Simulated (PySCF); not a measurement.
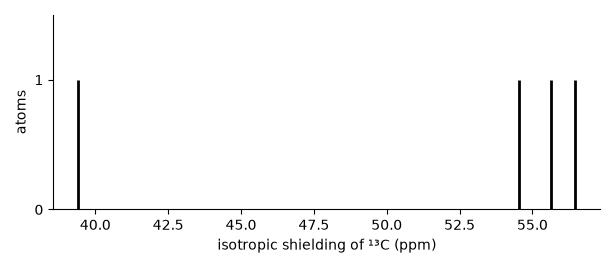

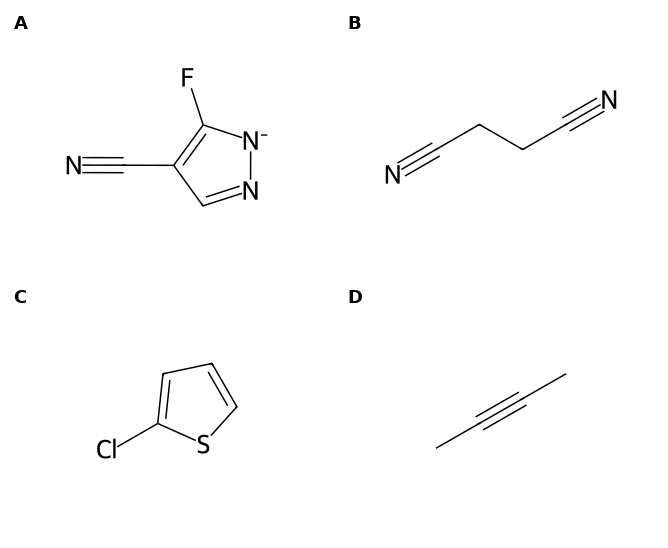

The sticks are computed shieldings of one of the molecules, for one fixed geometry (GFN2-xTB) with near-equal lines merged to their mean. Low shielding means a high chemical shift. Method: GIAO PBE0/pcSseg-1 NMR shielding, non-relativistic, gas phase (PySCF 2.14.0).

### Which molecule gives this pattern?

C, `Clc1cccs1`. Its 4 C atoms give lines at 39.4, 54.5, 55.6, 56.5 ppm.

Time and hardware: 4 timed runs behind this (PBE0/pcSseg-1 NMR shielding; inputs of 9 to 10 atoms) took 4.1 to 13 s of wall time each, on one thread (processor not recorded).
